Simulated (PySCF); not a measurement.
## Electronic structure of ClOPb (charge −1) in real space

```yaml
atoms:
  - { symbol: Pb, position_ang: [0.2110, 0.0000, -0.5189] }
  - { symbol: O, position_ang: [1.7192, 0.0000, 0.7476] }
  - { symbol: Cl, position_ang: [-2.0019, 0.0000, 1.0001] }
```

Core potentials replace the inner electrons of Pb.

Theory: RKS PBE0, Pb def2-SVP with ECP60, O def2-SVP, Cl def2-SVP; non-relativistic Hamiltonian with scalar-relativistic core potentials where named; density fitting in PySCF.

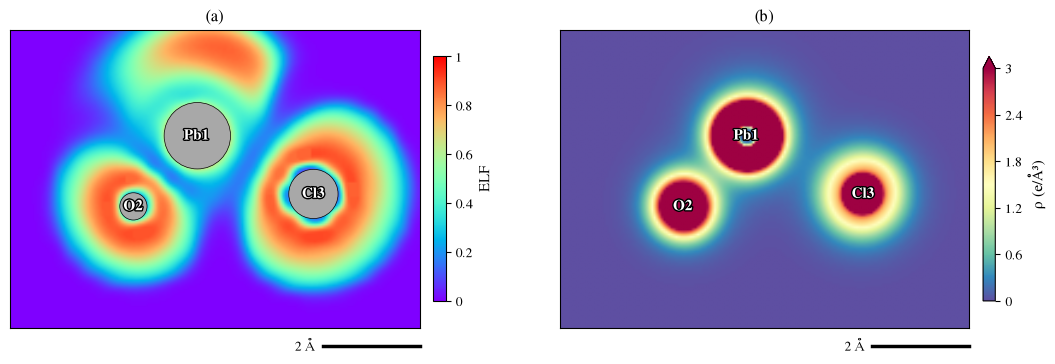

Figure 1. (a) electron localisation function; (b) electron density on the molecular plane. Grey discs cover the atomic cores in the ELF map.

**What does the map show?**

- Atoms in the plane: Pb, O and Cl.
- Pb–O (1.97 Å): the density is about 0.94 e/Å³ at the midpoint; the ELF peaks at about 0.80 in the valence shell of O, 0.6 Å from its nucleus, and drops to about 0.20 between the two atoms.
- Pb–Cl (2.68 Å): the density is about 0.31 e/Å³ at the midpoint; the ELF peaks at about 0.85 in the valence shell of Cl, 0.8 Å from its nucleus, and drops to about 0.15 between the two atoms.
- The ELF also peaks beside Cl3 and O2, away from the bonds: lone-pair regions.

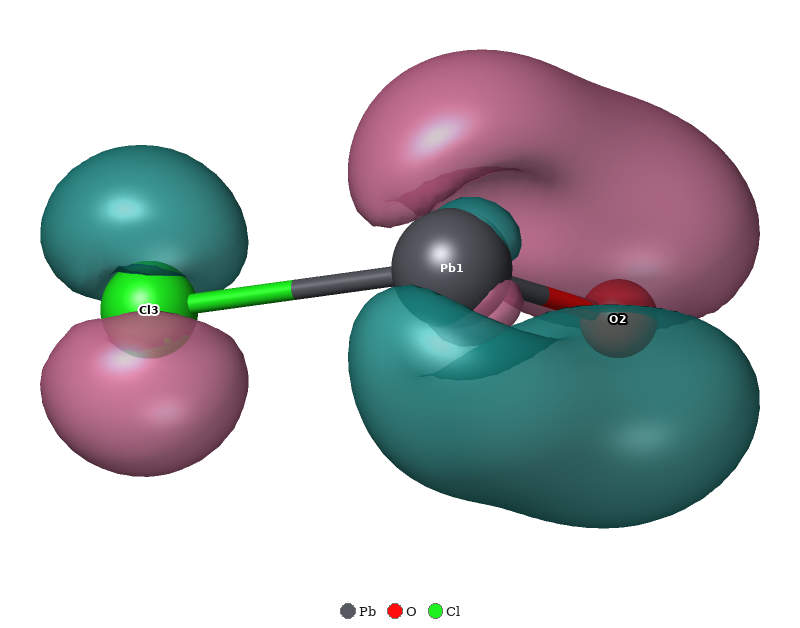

Figure 2. The HOMO−1 at ±0.08 Å⁻³ᐟ² (teal and pink are the two phases), seen from one side.

**What is the character of this orbital?**

It lies mainly on O2 (about 70 %), Pb1 (about 20 %) and Cl3 (about 10 %); it changes sign across the molecular plane (π type); π-bonding across Pb1–O2; π-antibonding (a node) across Pb1–Cl3. Its energy is −1.54 eV.

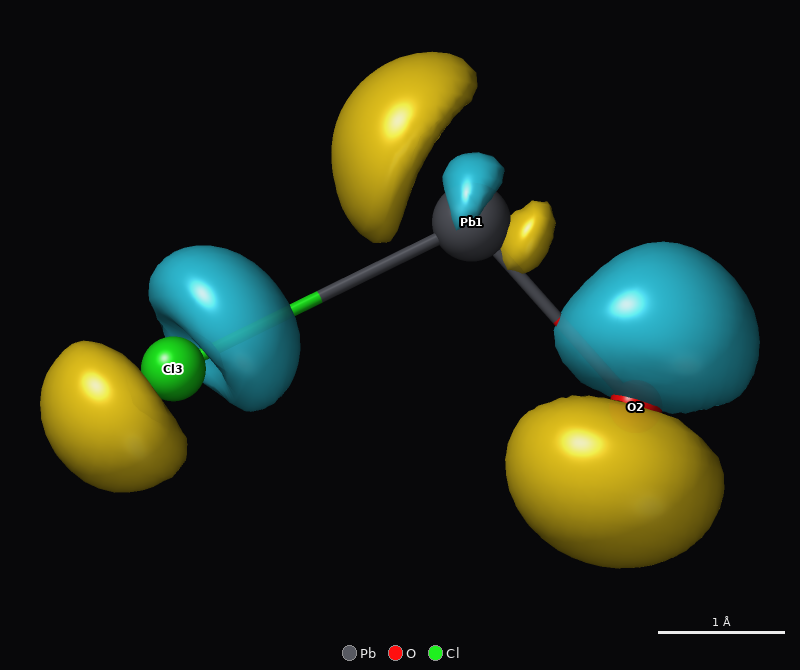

Figure 3. The HOMO at ±0.15 Å⁻³ᐟ² (yellow and cyan are the two phases), seen across its widest extent.

**Where does this orbital lie, and at what energy?**

Its weight (Hirshfeld) is mainly on O2 (about 65 %), Pb1 (about 20 %) and Cl3 (about 15 %); it is symmetric in the molecular plane (an in-plane orbital: σ, lone-pair or in-plane π type). Its energy is −1.02 eV.

The PySCF run behind this (3 atoms in its input) needed 2 s of wall time on 2 threads of Arm Neoverse V2. The host was shared with other jobs, which can slow a run.
